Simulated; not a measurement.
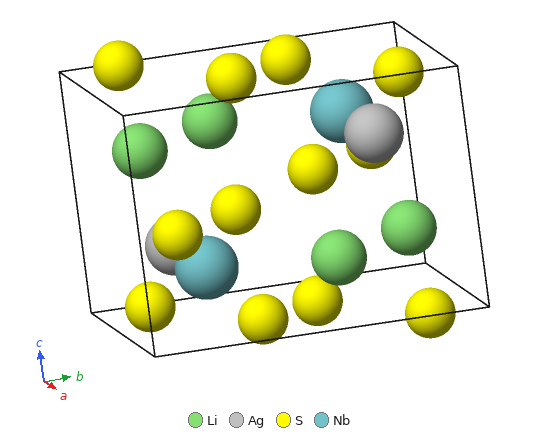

Shown here is a spheres-only view of the crystal, taken slightly off an axis. The simulation cell is drawn as a box.

```
CELL_PARAMETERS angstrom
-5.30423 0.00000 0.00000
2.65211 0.00000 10.15679
2.65211 5.92094 0.00000
ATOMIC_POSITIONS crystal
Li 0.55557 0.11114 0.75000
Li 0.19443 0.38886 0.75000
Li 0.44443 0.88886 0.25000
Li 0.80557 0.61114 0.25000
Ag 0.87500 0.75000 0.75000
Ag 0.12500 0.25000 0.25000
S 0.24972 0.13322 0.04302
S 0.88350 0.13322 0.45698
S 0.57348 0.36678 0.45698
S 0.79330 0.36678 0.04302
S 0.75028 0.86678 0.95698
S 0.11650 0.86678 0.54302
S 0.42652 0.63322 0.54302
S 0.20670 0.63322 0.95698
Nb 0.37500 0.75000 0.75000
Nb 0.62500 0.25000 0.25000
```

Level of theory: DFT, PAW plane waves, r2SCAN. Settings were a cutoff energy of 500 eV, a 4×4×4 k-point grid, Fermi-Dirac smearing of 0.1 eV, no spin polarisation. The pressure of the cell is 29 GPa.

Question: How charged are the atoms, by the Bader scheme?

Answer: Li +0.94 e; Nb +1.64 e; Ag +0.29 e; S -0.95 e.

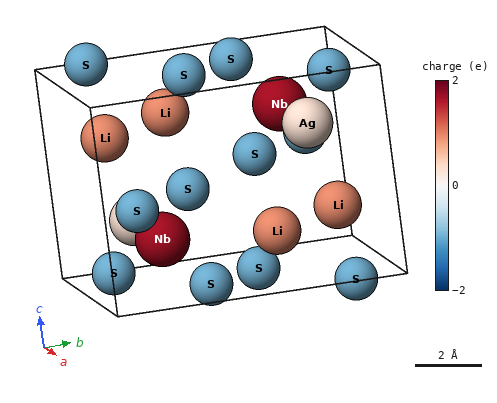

The atoms coloured by those charges.

Shown is a generated cell, made by putting these elements into a known structure type (the compound may or may not exist in this form), as it stood before any relaxation. It was run through an electronic-structure code as a DFT input.

At this level of theory the cell isn't at rest (compressed, at 29 GPa and force components up to 5.5 eV/Å), so its distances can differ from those at equilibrium, the more so the softer the solid.

Timing: the run behind this (16 atoms in its input) took 4.4 min of wall time on one thread of Intel Xeon Platinum 8488C (Sapphire Rapids), with a peak memory of 1.4 GiB. Launch command: `dft run input.yaml --threads 1 --pin off --max-ram 2560MiB --backend cpu --events-out ev --progress --plain --runs-dir out`. The host was shared, so the time is rough. The program was a development build.
